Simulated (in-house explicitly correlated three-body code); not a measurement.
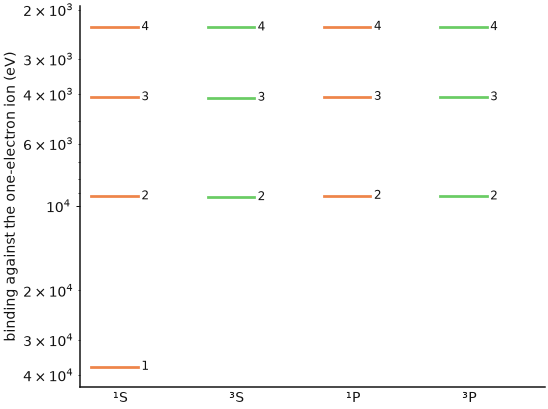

Two electrons around a point charge Z = 53.046. Computed variationally in 260 exponentially correlated functions with an in-house code, non-relativistic, converged to about 10⁻⁸ of the energy. The plot shows the bound S and P states that converged, by term and principal number n, on a logarithmic scale of binding.

Question: Describe the level scheme.

Answer: The ground state is bound by 37.39 keV. The n = 2 states drawn run, from the deepest, 2 ³S (9301 eV), 2 ³P (9247 eV), 2 ¹S (9240 eV), 2 ¹P (9200 eV). Exchange puts 2 ³S below 2 ¹S by 61.5 eV and 2 ³P below 2 ¹P by 47.0 eV. Quantum defects n − (Z − 1)/√(2 E(binding)): 2 ³S 0.009, 2 ³P 0.004, 2 ¹S 0.003, 2 ¹P −0.001.

Run time: the run behind this took 35 s of wall time on one thread of Arm Neoverse V2. The host was shared with other jobs, which can slow a run.
